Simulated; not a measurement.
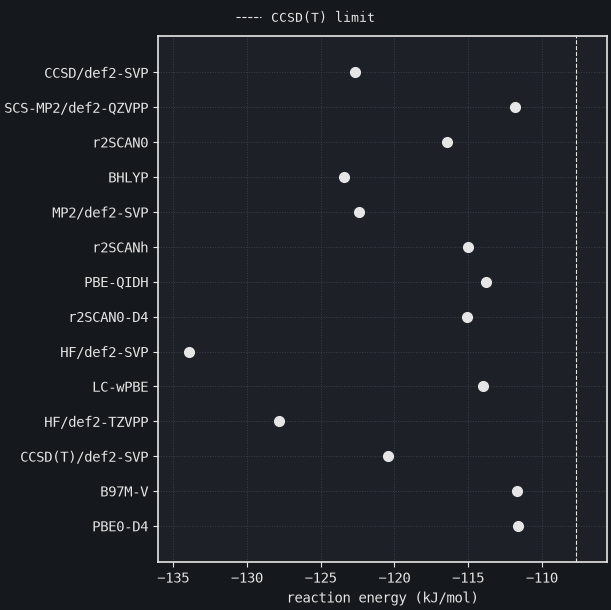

Electronic reaction energy of C₃H₇BF₂ (CC(C)B(F)F) + NH₃ (N) → BNH₂F₂ (NB(F)F) + C₃H₈ (CCC) (SMILES in brackets) at several levels (functionals in def2-TZVPP unless a basis is named), isolated molecules at PBE0-D4 triple-zeta geometries, minima by their frequencies, no zero-point or thermal terms. The line is frozen-core CCSD(T) at the basis limit (MP2 extrapolated from triple and quadruple zeta, plus CCSD(T) less MP2 in a smaller set). PBE-QIDH holds a correlation term that converges slowly with the basis, so part of the distance to the limit is basis error. No dispersion term is added to r2SCAN0, BHLYP, r2SCANh, PBE-QIDH and LC-wPBE. The distance of CCSD/def2-SVP, SCS-MP2/def2-QZVPP, MP2/def2-SVP, HF/def2-SVP and CCSD(T)/def2-SVP to the limit includes basis error.

What do zero-point energy and temperature add?

Answer. Zero-point change 6.5 kJ/mol; at 298.15 K and 1 bar the CCSD(T) limit plus thermal terms gives an enthalpy of reaction of −105.1 and a free energy of −102.2 kJ/mol (harmonic PBE0-D4 modes, ideal gas).

Give the values.

Answer.
| level | kJ/mol | less CCSD(T) limit |
| --- | --- | --- |
| CCSD/def2-SVP | −122.6 | −15.0 |
| SCS-MP2/def2-QZVPP | −111.8 | −4.1 |
| r2SCAN0 | −116.4 | −8.7 |
| BHLYP | −123.4 | −15.7 |
| MP2/def2-SVP | −122.4 | −14.7 |
| r2SCANh | −115.0 | −7.3 |
| PBE-QIDH | −113.8 | −6.1 |
| r2SCAN0-D4 | −115.1 | −7.4 |
| HF/def2-SVP | −133.9 | −26.3 |
| LC-wPBE | −114.0 | −6.3 |
| HF/def2-TZVPP | −127.8 | −20.2 |
| CCSD(T)/def2-SVP | −120.4 | −12.8 |
| B97M-V | −111.7 | −4.0 |
| PBE0-D4 | −111.6 | −4.0 |
| CCSD(T) limit | −107.7 | 0.0 |

Known limits of this run: one conformer of each flexible molecule.
